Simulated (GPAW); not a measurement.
# CO in line between two Sb chains: one junction, four ways to compute it

The conductance of CO in line between two Sb chains at zero bias, for electrons of each energy, on one geometry (GPAW), by PBE and DZP basis; PBE and SZP basis; PBE and SZ basis; LDA and DZP basis. SZ, SZP and DZP are atomic-orbital bases of growing size. The atoms stand where they were built, without relaxation. Spin–orbit coupling is left out. Both spins are treated alike.

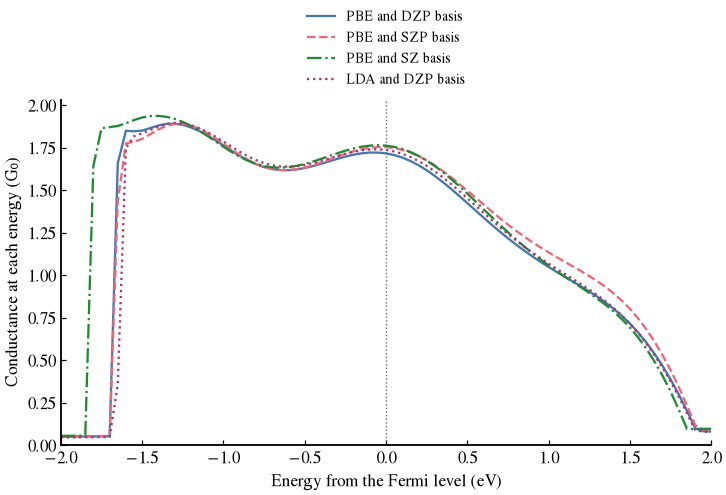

| run | conductance at the Fermi level (G₀ = 2e²/h) |
| --- | --- |
| PBE and DZP basis | 1.72 |
| PBE and SZP basis | 1.75 |
| PBE and SZ basis | 1.76 |
| LDA and DZP basis | 1.74 |

At the Fermi level the conductances lie within 3 % of each other. The largest difference from the first one anywhere in the window is 1.8 G₀.

Measured cost of this study's runs, whether or not they are used above (GPAW, transmission, Sb8CO, 10 atoms, k-mesh 1×1×3, transverse mesh 1×1), all on 1 thread of Arm Neoverse V2, shared host:

| level | basis | wall time |
| --- | --- | --- |
| PBE, LCAO | dzp | 36 s |
| PBE, LCAO | szp(dzp) | 28 s |
| PBE, LCAO | sz(dzp) | 25 s |
| LDA, LCAO | dzp | 27 s |
